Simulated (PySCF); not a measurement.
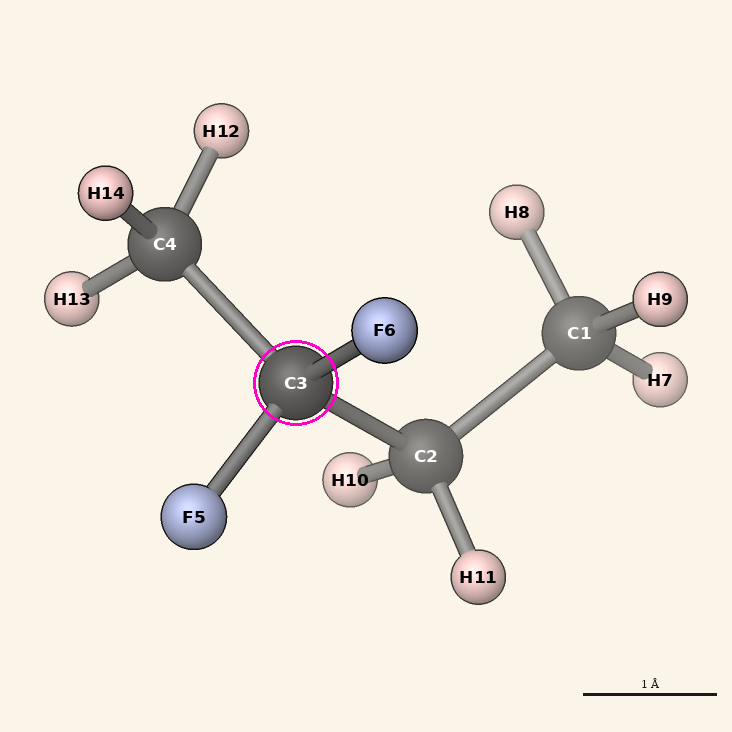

Orthographic view. Atoms fade into the background with distance from the viewer. Geometry: a frame of a GFN2-xTB molecular-dynamics simulation, not a minimum.

**Name the neighbours of the circled atom.**

The circled atom is C3; it is bonded to C2, C4, F5, F6.

**Of C4 and H13, which is nearer the viewer?**

C4; the bond to H13 points away from the viewer, so it looks shorter than its 1.09 Å.

**Which atom is nearest the viewer?**

F6, 1.8 Å in front of the mean position.

**Which two atoms are farthest apart in space?**

H7 and H14, 5.11 Å.

Cost: the PBE0/pcSseg-1 NMR shielding run behind this (14 atoms in its input) took 35 s of wall time on one thread (processor not recorded).
